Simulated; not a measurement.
# Cd4TeSe3: further runs on a relaxed guess

Aim: for this structure of Cd4TeSe3, see whether it has a gap, which orbitals make up the states near it and how charge is shared, tighten the relaxation and compute its phonons.

Computed with an electronic-structure code (DFT PBE, scalar-relativistic, plane waves, PAW, unless a step's input says otherwise).

1 further run of the same task is left out (it didn't finish). Runs told in other sessions of the task aren't counted.

### Step 1. The structure to begin with

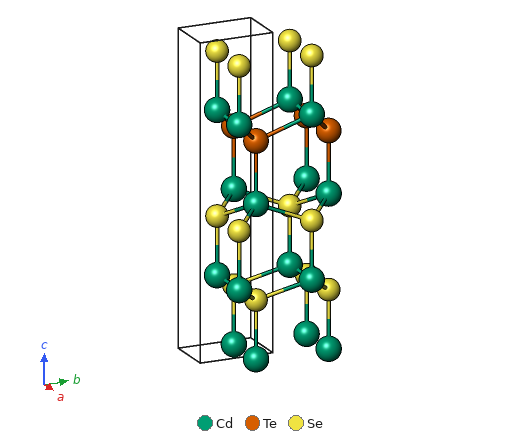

The starting structure, seen slightly off an axis (cadmium teal, tellurium orange, selenium yellow). 2×2×1 cells are drawn.

As a file:

```cif
data_structure
_symmetry_space_group_name_H-M 'P 1'
_symmetry_Int_Tables_number 1
_cell_length_a 4.4568
_cell_length_b 4.4568
_cell_length_c 14.5645
_cell_angle_alpha 90.000
_cell_angle_beta 90.000
_cell_angle_gamma 120.000
_cell_volume 250.53
loop_
_atom_site_label
_atom_site_type_symbol
_atom_site_fract_x
_atom_site_fract_y
_atom_site_fract_z
_atom_site_occupancy
Cd1 Cd 0.33333 0.66667 0.00613 1
Cd2 Cd 0.33333 0.66667 0.49095 1
Cd3 Cd 0.66667 0.33333 0.24834 1
Cd4 Cd 0.66667 0.33333 0.76449 1
Te1 Te 0.33333 0.66667 0.68773 1
Se1 Se 0.33333 0.66667 0.19084 1
Se2 Se 0.66667 0.33333 0.43306 1
Se3 Se 0.66667 0.33333 0.94847 1
```

It is the end of an earlier relaxation with the same method, from a generated guess; it is a trial structure. At a tolerance of 0.02 Å it has space group P3m1 (No. 156); it has 31.32 Å³/atom, an uncorrected energy of -0.58 eV/atom over the elements.

### Step 2. Static run: bands, density of states and charges

The input, input.yaml:

```yaml
crystal:
  lattice:
    - [4.4567539524, 0.0, 0.0]
    - [-2.2283769762, 3.8596621412, 0.0]
    - [0.0, 0.0, 14.5644891]
  atoms:
    - { symbol: Cd, position: [0.3333333333, 0.6666666667, 0.006129] }
    - { symbol: Cd, position: [0.3333333333, 0.6666666667, 0.490955] }
    - { symbol: Cd, position: [0.6666666667, 0.3333333333, 0.248337] }
    - { symbol: Cd, position: [0.6666666667, 0.3333333333, 0.764492] }
    - { symbol: Te, position: [0.3333333333, 0.6666666667, 0.687727] }
    - { symbol: Se, position: [0.3333333333, 0.6666666667, 0.190836] }
    - { symbol: Se, position: [0.6666666667, 0.3333333333, 0.433057] }
    - { symbol: Se, position: [0.6666666667, 0.3333333333, 0.948466] }
basis:
  ecutwfc: 420
kpoints:
  mp_grid: { grid: [12, 12, 4] }
  band_path:
    path:
      - [[0.0, 0.0, 0.0], [0.5, 0.0, 0.0], [0.33333333, 0.33333333, 0.0], [0.0, 0.0, 0.0], [0.0, 0.0, 0.5], [0.5, 0.0, 0.5], [0.33333333, 0.33333333, 0.5], [0.0, 0.0, 0.5]]
      - [[0.5, 0.0, 0.5], [0.5, 0.0, 0.0]]
      - [[0.33333333, 0.33333333, 0.5], [0.33333333, 0.33333333, 0.0]]
    npoints: 14
hamiltonian:
  xc: pbe
scf:
  occupations: { method: gaussian, width: 0.01 }
  n_extra_bands: 20
output:
  forces: true
  stress: true
  eigenvalues: true
  populations: true
  dos: { projected: true, de: 0.02, nscf_kmesh: { grid: [15, 15, 5] } }
  bader: true
  write_density: true
  write_potential: true
  elf: true
  volumetric_format: npy
```

The run is started by

```
> dft run input.yaml --threads 4 --pin off --max-ram 8192MiB --backend cpu --events-out ev --progress --plain --runs-dir out
```

What it wrote:

```text
Warning: RAYON_NUM_THREADS=4 ignored (pool sized by the plan → 4); use --threads N
scf.n_extra_bands = 20 over 72 filled bands (N_el = 144.0): the run solves 92 bands
Engine: dft, x86_64-unknown-linux-gnu
Pseudopotentials: kind: paw
Pseudopotential: Cd, paw, valence charge 20, recommended cutoff 420 eV (normal), Cd.paw
Pseudopotential: Te, paw, valence charge 16, recommended cutoff 420 eV (normal), Te.paw
Pseudopotential: Se, paw, valence charge 16, recommended cutoff 420 eV (normal), Se.paw
Functional definition: PBE
  parameter kappa = 0.804
  parameter beta = 0.06672455060314922
  exchange = pbe_x(kappa = kappa, mu = beta*pi^2/3)
  correlation = pbe_c(beta = beta)
Crystal: 8 atoms, lattice volume = 250.532 Å³
Basis set: ecut = 420 eV, 4963 PW (Γ), exchange–correlation on 60×60×200 points (8 copies of the dense FFT grid, shifted against one another)
Bands: 92, of which v1, the nominal top of the filled ones, is band 72 counted from 1 (71 counted from 0)
Symmetry: 6 space group operations
Space group: P3m1 (ITA 156), of the structure as read, at distance tolerance 6.3e-5 Å
k-points: 69 of 576 (time reversal used)
Non-local potential: Cd, projectors of the file, l = 0: 3, l = 1: 2, l = 2: 2, l = 3: 1
Non-local potential: Te, projectors of the file, l = 0: 2, l = 1: 2, l = 2: 2, l = 3: 2
Non-local potential: Se, projectors of the file, l = 0: 2, l = 1: 2, l = 2: 3, l = 3: 1
PAW form: soft (Blöchl's): semilocal exchange-correlation on the pseudo side does not see the compensation charge
PAW one-centre angular grid: Cd, 590 points (default); XC on 64 Gauss nodes
PAW one-centre angular grid: Te, 590 points (default); XC on 64 Gauss nodes
PAW one-centre angular grid: Se, 590 points (default); XC on 64 Gauss nodes
Initial density: superposition of atomic densities (neutral atoms: chi_scale 0, normalization atom), corrected by the library's trained network
Initial wavefunctions: pseudopotential atomic-orbital guess
Functional: x = pbe(κ = 0.804, μ = 0.2195149727645171), c = pbe(β = 0.06672455060314922)
SCF iter   1: F=—  HF=-56409.615604 eV  |F-HF|=—  |Δ(HF+E_count)|=         —  Δρ=1.25e-3  dr2=1.49e-2  ethr=1.77e-3  ⟨swp⟩=6.2  Hψ=23653  notcnv=0  defer=347
preconditioner: auto → Resta (q_TF=auto, 2.488 Å⁻¹)  ε∞=3.6  [insulator: Δε(μ)=0.118 eV  Ē_g=12.430 eV  σ=0.010 eV  W_gap=1.00  n_scr=64 (ndim 8)  ℏωp=19.9 eV  f_vac=0.213  D(μ)=0.00/eV (n_scr^D=0)  ε∞_Penn≈3.6]
SCF iter   2: F=—  HF=-56409.614639 eV  |F-HF|=—  |Δ(HF+E_count)|=   9.65e-4  Δρ=6.23e-4  dr2=2.06e-3  ethr=1.04e-5  ⟨swp⟩=2.9  Hψ=10228  notcnv=0  defer=1090
SCF iter   3: F=—  HF=-56409.614540 eV  |F-HF|=—  |Δ(HF+E_count)|=   9.85e-5  Δρ=2.25e-4  dr2=2.49e-4  ethr=1.43e-6  ⟨swp⟩=2.0  Hψ=7870  notcnv=0  defer=1090
SCF iter   4: F=—  HF=-56409.614674 eV  |F-HF|=—  |Δ(HF+E_count)|=   1.34e-4  Δρ=9.40e-5  dr2=3.73e-5  ethr=1.73e-7  ⟨swp⟩=2.0  Hψ=7912  notcnv=0  defer=1090
SCF iter   5: F=—  HF=-56409.614834 eV  |F-HF|=—  |Δ(HF+E_count)|=   1.60e-4  Δρ=3.64e-5  dr2=4.63e-6  ethr=2.59e-8  ⟨swp⟩=2.0  Hψ=9134  notcnv=0  defer=1090
SCF iter   6: F=—  HF=-56409.614838 eV  |F-HF|=—  |Δ(HF+E_count)|=   4.58e-6  Δρ=1.34e-5  dr2=6.25e-7  ethr=3.21e-9  ⟨swp⟩=2.0  Hψ=9329  notcnv=0  defer=1090
SCF iter   7: F=—  HF=-56409.614839 eV  |F-HF|=—  |Δ(HF+E_count)|=   1.05e-6  Δρ=5.43e-6  dr2=1.31e-7  ethr=6.94e-11  ⟨swp⟩=16.6  Hψ=57529  notcnv=0
SCF iter   8: F=-56409.614840 eV  HF=-56409.614840 eV  |F-HF|=2.08e-8  |Δ(HF+E_count)|=   1.28e-7  Δρ=1.84e-6  dr2=1.22e-8  ethr=6.94e-11  ⟨swp⟩=9.9  Hψ=39774  notcnv=0
SCF 1 converged in 8 iterations: F = -56409.614840 eV  dr2 = 1.22e-8
NSCF: frozen V_eff on 129 k-points
NSCF: frozen V_eff on 119 k-points
SCF converged after 8 iterations
Free energy (F): -56409.614840 eV
Harris-Foulkes:  -56409.614840 eV  (|F-HF|=2.08e-8)
Internal energy: -56409.614840 eV  (E = F + TS)
E sigma→0 (E₀):  -56409.614840 eV
Fermi energy:    7.104850 eV
--- Per-component energies (eV) ---
  E_band       = -3555.823476
  E_kinetic    = 2552.755965
  E_local      = -25288.737284  (includes V_loc(G=0)·N_el)
  E_nonlocal   = -1962.908971
  E_hartree    = 12155.958558
  E_xc         = -1141.907156
  E_vxc        = -1282.466479  (∫ρ·V_xc dr)
  E_paw        = -26730.999492  (= ΣΔE_a)
  E_vpaw       = -1886.380159  (= ΣTr[D̂ρ^β])
  E_aug_tail   = -0.001953  (compensation charges beyond the density's cutoff)
  E_ewald      = -15993.774507
  E_smearing   = -0.000000  (= −TS)
  E_closure    = -0.000000  (closes the sum)
  Σ components = -56409.614840   (vs F -56409.614840, Δ=0.00e0)
--- Forces (eV/Å), atoms counted from 1 ---
  atom   1  Cd     0.00000000    -0.00000000    -0.00084195
  atom   2  Cd     0.00000000    -0.00000000     0.00169708
  atom   3  Cd    -0.00000000     0.00000000    -0.00204452
  atom   4  Cd     0.00000000     0.00000000     0.00018228
  atom   5  Te     0.00000000    -0.00000000    -0.00206038
  atom   6  Se     0.00000000    -0.00000000    -0.00156841
  atom   7  Se     0.00000000     0.00000000     0.00411010
  atom   8  Se     0.00000000     0.00000000     0.00052098
  max |Σ_I F_I| component: 4.82e-6 eV/Å
--- Stress (GPa, compression-positive) ---
        0.001146       0.000000      -0.000000
        0.000000       0.001146       0.000000
       -0.000000      -0.000000       0.005324
  P = ⅓ Tr σ = 0.0025 GPa (0.025 kbar)
--- Band table (eV; the first three rows and the last of 69) ---
  k-point 0: bands = ["-95.0203", "-95.0026", "-94.9782", "-94.9160", "-56.0976", "-56.0817", "-56.0817", "-56.0710", "-56.0710", "-56.0705", "-56.0466", "-56.0466", "-56.0461", "-55.9851", "-55.9851", "-55.9709", "-40.0209", "-40.0209", "-40.0169", "-40.0157", "-40.0157", "-39.9866", "-39.9866", "-39.9817", "-39.9812", "-39.9812", "-39.9809", "-39.9809", "-39.9752", "-39.9747", "-39.9747", "-28.8319", "-28.8223", "-28.8223", "-28.7995", "-28.7995", "-5.6403", "-5.5197", "-5.4014", "-3.7825", "-1.1752", "-1.1752", "-1.1650", "-1.1650", "-1.1641", "-1.1317", "-1.1317", "-1.0424", "-1.0424", "-1.0144", "-0.9587", "-0.9200", "-0.9200", "-0.9032", "-0.9032", "-0.8681", "-0.8681", "-0.8176", "-0.8176", "-0.6151", "2.6151", "4.1112", "4.1366", "5.8535", "5.8535", "6.1101", "6.1101", "6.3342", "6.3342", "6.5959", "7.0681", "7.0681", "7.1404", "8.5232", "8.6461", "9.4487", "11.8840", "12.1990", "12.1990", "12.4952", "12.5757", "12.5757", "12.6299", "12.6299", "12.6546", "13.3131", "13.3131", "14.1658", "15.2421", "15.5721", "15.5721", "15.9843"]
  k-point 1: bands = ["-95.0203", "-95.0026", "-94.9782", "-94.9160", "-56.0976", "-56.0817", "-56.0817", "-56.0710", "-56.0710", "-56.0705", "-56.0466", "-56.0466", "-56.0461", "-55.9851", "-55.9851", "-55.9709", "-40.0209", "-40.0209", "-40.0169", "-40.0157", "-40.0157", "-39.9866", "-39.9866", "-39.9817", "-39.9812", "-39.9812", "-39.9809", "-39.9809", "-39.9752", "-39.9747", "-39.9747", "-28.8319", "-28.8223", "-28.8223", "-28.7995", "-28.7995", "-5.6386", "-5.5233", "-5.3995", "-3.7824", "-1.1748", "-1.1748", "-1.1658", "-1.1658", "-1.1561", "-1.1311", "-1.1311", "-1.0700", "-1.0426", "-1.0426", "-0.9190", "-0.9190", "-0.9045", "-0.9045", "-0.8760", "-0.8677", "-0.8677", "-0.8176", "-0.8176", "-0.6557", "2.7331", "3.5421", "4.7665", "5.8630", "5.8630", "6.0838", "6.0838", "6.1162", "6.3541", "6.3541", "7.0651", "7.0651", "7.5888", "8.4880", "8.5676", "9.4027", "11.8002", "12.2171", "12.2171", "12.4306", "12.4306", "12.5130", "12.8180", "12.8180", "12.8462", "13.2415", "13.2415", "13.9619", "15.2719", "15.6771", "15.6771", "15.7706"]
  k-point 2: bands = ["-95.0203", "-95.0026", "-94.9782", "-94.9160", "-56.0976", "-56.0817", "-56.0817", "-56.0710", "-56.0710", "-56.0705", "-56.0466", "-56.0466", "-56.0461", "-55.9850", "-55.9850", "-55.9709", "-40.0209", "-40.0209", "-40.0169", "-40.0157", "-40.0157", "-39.9866", "-39.9866", "-39.9817", "-39.9812", "-39.9812", "-39.9809", "-39.9809", "-39.9752", "-39.9747", "-39.9747", "-28.8319", "-28.8223", "-28.8223", "-28.7994", "-28.7994", "-5.6369", "-5.5269", "-5.3976", "-3.7824", "-1.1742", "-1.1742", "-1.1668", "-1.1668", "-1.1402", "-1.1306", "-1.1306", "-1.1085", "-1.0428", "-1.0428", "-0.9178", "-0.9178", "-0.9060", "-0.9060", "-0.8673", "-0.8673", "-0.8175", "-0.8175", "-0.7704", "-0.7442", "3.0475", "3.0741", "5.4294", "5.4521", "5.8742", "5.8742", "6.0584", "6.0584", "6.3714", "6.3714", "7.0619", "7.0619", "8.0864", "8.1940", "8.5519", "9.3556", "11.7772", "12.2501", "12.2501", "12.3454", "12.3454", "12.3946", "13.0008", "13.0008", "13.1008", "13.1008", "13.3115", "13.5667", "15.3110", "15.6520", "15.8934", "15.8934"]
  k-point 68: bands = ["-95.0203", "-95.0026", "-94.9782", "-94.9160", "-56.0976", "-56.0818", "-56.0818", "-56.0711", "-56.0711", "-56.0705", "-56.0467", "-56.0467", "-56.0461", "-55.9851", "-55.9851", "-55.9708", "-40.0209", "-40.0209", "-40.0169", "-40.0157", "-40.0157", "-39.9866", "-39.9866", "-39.9817", "-39.9812", "-39.9812", "-39.9809", "-39.9809", "-39.9752", "-39.9747", "-39.9747", "-28.8314", "-28.8225", "-28.8223", "-28.7990", "-28.7989", "-5.3248", "-5.2957", "-5.2823", "-3.4596", "-1.1050", "-1.0841", "-1.0592", "-1.0475", "-1.0473", "-1.0040", "-1.0012", "-0.9706", "-0.9314", "-0.9180", "-0.9088", "-0.9080", "-0.9059", "-0.8805", "-0.8461", "-0.8334", "-0.5683", "-0.5502", "-0.5410", "-0.3274", "2.8618", "2.8781", "2.9335", "3.0721", "3.9715", "4.1532", "4.8469", "5.0701", "5.2014", "5.2621", "5.2787", "5.5307", "10.4055", "10.5333", "10.6642", "10.7330", "10.9977", "11.4506", "12.5388", "12.5975", "12.6854", "13.1016", "13.3486", "13.4166", "14.4997", "14.6746", "14.7052", "15.1033", "15.2668", "15.3183", "15.6208", "15.8336"]
--- Löwdin populations: 8 sites ---
  site symbol       q [e]
     0     Cd     18.7930
     1     Cd     18.8114
     2     Cd     18.7932
     3     Cd     18.8398
     4     Te     16.9305
     5     Se     17.0237
     6     Se     17.0179
     7     Se     17.0202
  spilling = 0.005349 (of n_electrons = 144.000000)
--- Bader charges: 8 sites ---
  site symbol  charge [e]  shift [e]
     0     Cd      0.7317     0.0018
     1     Cd      0.6922     0.0014
     2     Cd      0.7319     0.0018
     3     Cd      0.5581     0.0015
     4     Te     -0.5249     0.0010
     5     Se     -0.7334     0.0018
     6     Se     -0.7261     0.0018
     7     Se     -0.7295     0.0019
  estimated error of the sums over rays = 3.4e-4 e
```

Wall time 83 s (4 threads of Intel Xeon 6975P-C (Granite Rapids), shared host); peak memory 2.3 GiB.

Per atom:

| atom | Löwdin electrons | Bader charge (e) | Bader volume (Å³) |
| --- | --- | --- | --- |
| Cd1 | 18.79 | +0.73 | 24.2 |
| Cd2 | 18.81 | +0.69 | 24.7 |
| Cd3 | 18.79 | +0.73 | 24.1 |
| Cd4 | 18.84 | +0.56 | 24.7 |
| Te5 | 16.93 | -0.52 | 42.9 |
| Se6 | 17.02 | -0.73 | 36.2 |
| Se7 | 17.02 | -0.73 | 36.3 |
| Se8 | 17.02 | -0.73 | 36.2 |

The Löwdin counts miss 0.77 of the 144 electrons, which the atomic orbitals do not span, so they are no charges.

bands.tsv at the labelled points (eV, zero at the valence-band top; the bands nearest the gap):

| point | band 69 | band 70 | band 71 | band 72 | band 73 | band 74 | band 75 | band 76 |
| --- | --- | --- | --- | --- | --- | --- | --- | --- |
| Γ | -0.73 | -0.47 | 0.00 | 0.00 | 0.07 | 1.45 | 1.58 | 2.38 |
| M | -1.66 | -1.50 | -1.48 | -0.86 | 2.25 | 2.40 | 2.52 | 2.74 |
| K | -2.06 | -1.87 | -1.49 | -1.28 | 2.97 | 3.10 | 3.68 | 3.88 |
| Γ | -0.73 | -0.47 | 0.00 | 0.00 | 0.07 | 1.45 | 1.58 | 2.38 |
| A | -0.70 | -0.70 | -0.01 | -0.01 | 1.02 | 1.13 | 1.48 | 2.29 |
| L | -1.51 | -1.40 | -1.33 | -0.90 | 2.10 | 2.24 | 2.69 | 2.80 |
| H | -1.87 | -1.81 | -1.79 | -1.54 | 3.34 | 3.46 | 3.60 | 3.67 |
| A | -0.70 | -0.70 | -0.01 | -0.01 | 1.02 | 1.13 | 1.48 | 2.29 |
| L | -1.51 | -1.40 | -1.33 | -0.90 | 2.10 | 2.24 | 2.69 | 2.80 |
| M | -1.66 | -1.50 | -1.48 | -0.86 | 2.25 | 2.40 | 2.52 | 2.74 |
| H | -1.87 | -1.81 | -1.79 | -1.54 | 3.34 | 3.46 | 3.60 | 3.67 |
| K | -2.06 | -1.87 | -1.49 | -1.28 | 2.97 | 3.10 | 3.68 | 3.88 |

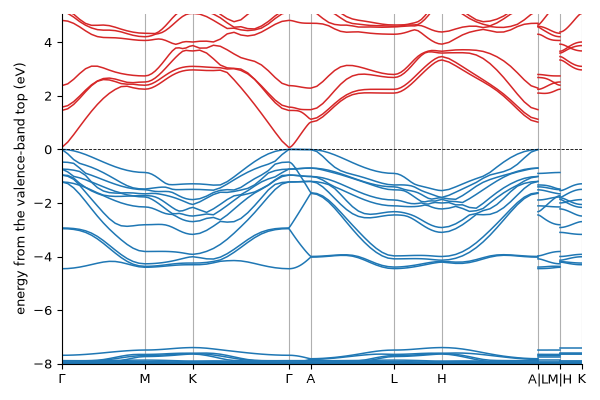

Bands along the path; filled bands blue, empty bands red. Deeper bands lie below the window drawn.

States per cell in windows of 1 eV, from dos.tsv and pdos.tsv (zero at the valence-band top):

```csv
from,to,total,Cd 5s,Cd 4d,Te 5p,Se 4p
-8,-7,20.09,0.09,19.39,0.05,0.10
-7,-6,0.00,0.00,0.00,0.00,0.00
-6,-5,0.00,0.00,0.00,0.00,0.00
-5,-4,3.89,1.36,0.06,0.41,1.97
-4,-3,3.23,0.92,0.11,0.52,1.46
-3,-2,5.31,0.26,0.16,0.75,3.86
-2,-1,9.23,0.10,0.33,1.92,6.47
-1,0,2.34,0.01,0.09,1.23,0.91
0,1,0.06,0.03,0.00,0.01,0.01
1,2,0.62,0.33,0.00,0.03,0.16
2,3,4.54,2.06,0.01,0.28,0.93
3,4,2.82,1.18,0.00,0.26,0.57
4,5,6.40,0.45,0.01,0.15,0.35
5,6,6.22,0.18,0.01,0.07,0.18
```

Below -8 eV lie 100 or so more states.

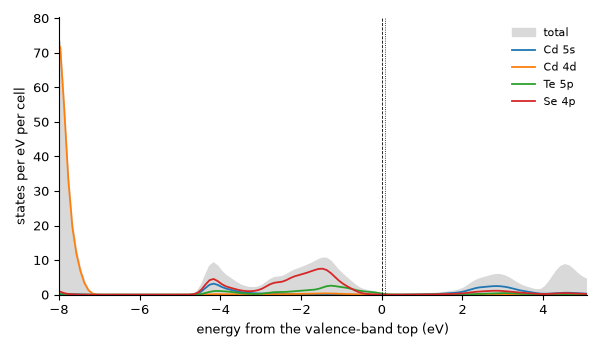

Total and projected density of states, smoothed over about 0.40 eV. The dotted line marks the lowest empty level found on the path.

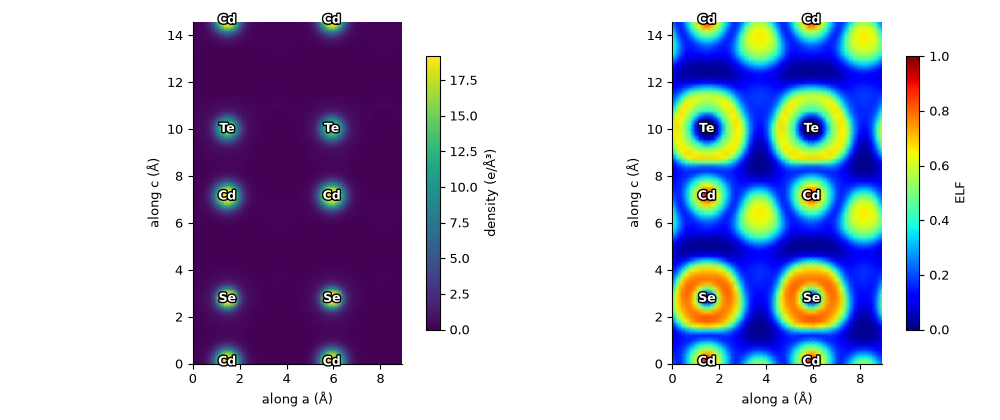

Density (left) and ELF (right) in a lattice plane of the grid's cell (edges 4.46 and 14.56 Å, at 0.667 of the third edge), which holds Cd and Te and Se. Only atoms in the plane are labelled; the density scale stops at 19.18 e/Å³. Both are smooth fields of the valence electrons: close to the nuclei they are not physical.

Maxima of ELF outside the ion cores: 0.82 in the shell around Se, 0.9 Å from Se; 0.68 beside Te, off the lines to its neighbours, 1.3 Å from Te; 0.68 on the Te–Cd line, 1.2 Å from Te.

(Continued in part 2 of 2.)
